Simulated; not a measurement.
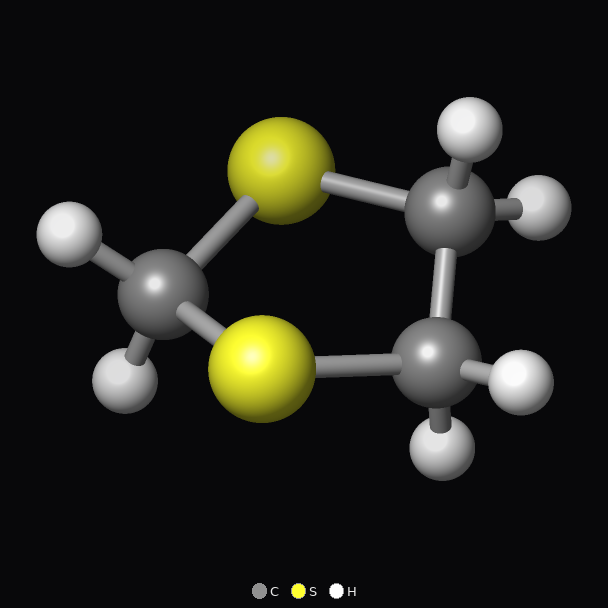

A ball-and-stick model of a molecule.

Which formula does it have?

Answer. C₃H₆S₂, 11 atoms: 3 carbon, 6 hydrogen and 2 sulfur.

Describe its rings.

Answer. Independent rings (smallest set): 1 of 5 members.

Count the bonded pairs by element.

Answer. 6 C–H, 4 C–S, 1 C–C.

What is its SMILES?

Answer. C1CSCS1

More results for the same structure follow; atom numbers are the same in all pictures, views and colours differ. The geometry was computed by an optimisation with PBE0-D4/def2-TZVP.

## Shape

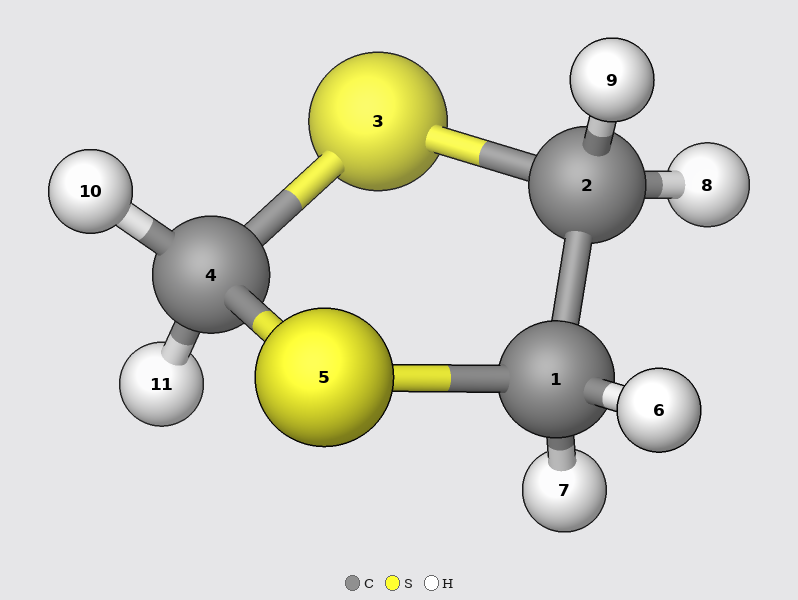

Numbered structure.

Which atoms are bonded, and how long are the bonds?

```json
{"bond": "C1–C2", "length (Å)": "1.513", "order": "single"}
{"bond": "C1–S5", "length (Å)": "1.801", "order": "single"}
{"bond": "C1–H6", "length (Å)": "1.092", "order": "single"}
{"bond": "C1–H7", "length (Å)": "1.092", "order": "single"}
{"bond": "C2–S3", "length (Å)": "1.813", "order": "single"}
{"bond": "C2–H8", "length (Å)": "1.093", "order": "single"}
{"bond": "C2–H9", "length (Å)": "1.091", "order": "single"}
{"bond": "S3–C4", "length (Å)": "1.822", "order": "single"}
{"bond": "C4–S5", "length (Å)": "1.798", "order": "single"}
{"bond": "C4–H10", "length (Å)": "1.090", "order": "single"}
{"bond": "C4–H11", "length (Å)": "1.090", "order": "single"}
```

## Vibrations

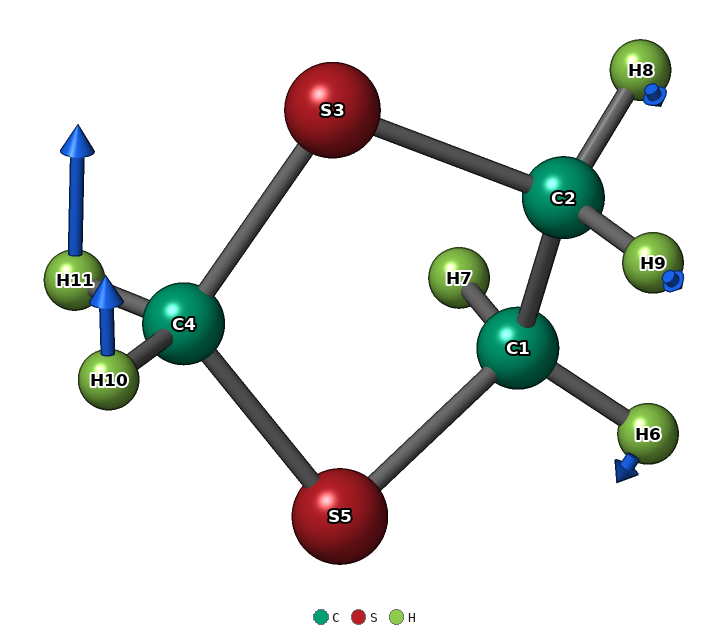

The arrows show one normal mode. Harmonic vibrations computed with RKS PBE0-D4/def2-TZVP at a stationary point of the same level.

What kind of motion is it?

Answer. Mostly H–C–S bending.

At what wavenumber does it lie?

Answer. 1203 cm⁻¹; it is mode 16 of 27 counted from the lowest.

## Electronic properties

Method: RKS PBE0-D4/def2-QZVPP.

Predict the main results.

- HOMO energy (Kohn–Sham orbital): −6.48 eV
- LUMO energy (Kohn–Sham orbital): −0.10 eV
- HOMO–LUMO gap: 6.38 eV
- dispersion correction: −25.1 kJ/mol

## Dipole moment

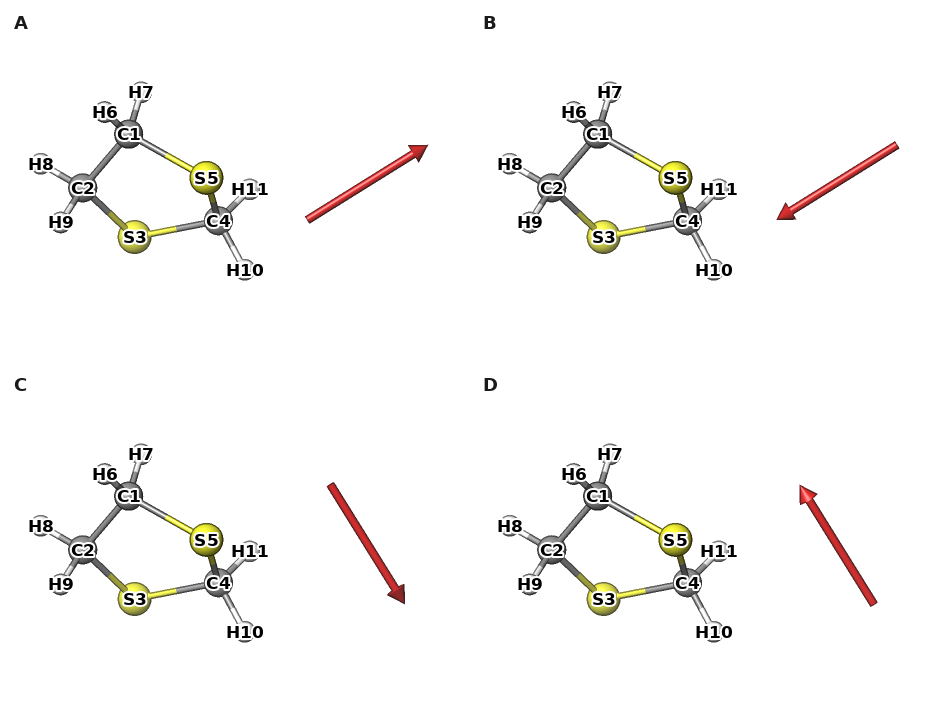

The same molecule four times, each with an arrow. Properties computed with RKS B3LYP-D4/def2-TZVPP.

Which arrow points along the dipole moment, from the negative to the positive end?

Answer. D. The dipole moment is 1.20 D; it points from the side of H10 to the side of H6 (the outermost atoms at the two ends).

## Thermal motion

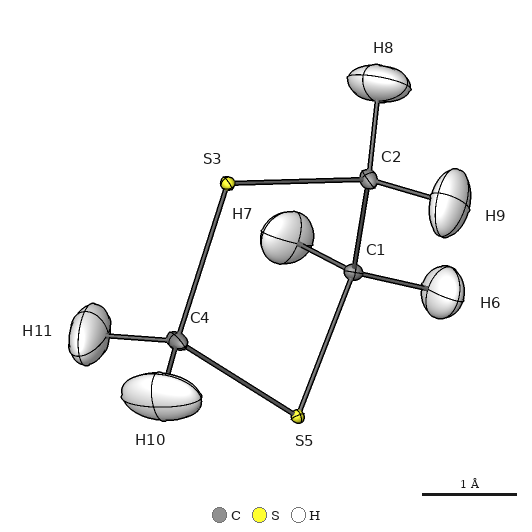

Displacement ellipsoids at the 50 % level, enlarged 1.5 times, from the internal vibrations of the free molecule (harmonic, no overall translation or rotation; no half-axis is drawn under 0.075 Å). Vibrations computed with RKS PBE0-D4/def2-TZVP. Temperature: 0 K (zero-point motion alone).

Which atom moves most?

Answer. H11, with U_eq = 0.0218 Å².

Does H11 move more along its bond or across it?

Answer. Across it: the root-mean-square amplitude is 0.102 Å along the bond and up to 0.208 Å across, since bending and torsion are softer than stretching.

Give the displacement parameters, one line for each set of equivalent atoms. Atoms whose distances differ by more than 0.02 Å in this geometry are listed apart.

| atom | U_eq (Å²) | rms amplitudes (Å) |
| --- | --- | --- |
| C1 | 0.0016 | 0.037, 0.039, 0.044 |
| C2 | 0.0022 | 0.036, 0.041, 0.060 |
| S3 | 0.00094 | 0.017, 0.028, 0.042 |
| C4 | 0.0035 | 0.037, 0.041, 0.086 |
| S5 | 0.00071 | 0.018, 0.026, 0.033 |
| H6 | 0.0141 | 0.082, 0.122, 0.144 |
| H7 | 0.0150 | 0.081, 0.127, 0.149 |
| H8 | 0.0164 | 0.084, 0.122, 0.166 |
| H9 | 0.0163 | 0.085, 0.120, 0.165 |
| H10 | 0.0217 | 0.087, 0.123, 0.206 |
| H11 | 0.0218 | 0.088, 0.119, 0.208 |

Wall-clock times with 11 atoms in the input: B3LYP-D4/def2-TZVPP single point, 6 s; PBE0-D4/def2-QZVPP single point, 10 s; PBE0-D4/def2-TZVP relaxation, 34 s; PBE0-D4/def2-TZVP vibrational analysis, 2.9 min. They ran on 4 threads of Arm Neoverse V1. Launch command: `dft run in.yaml --threads 4 --pin off --events-out ev --progress --plain --max-ram 10444MiB`. This isn't a like-for-like benchmark. The hosts were shared with other jobs. The program was a development build.
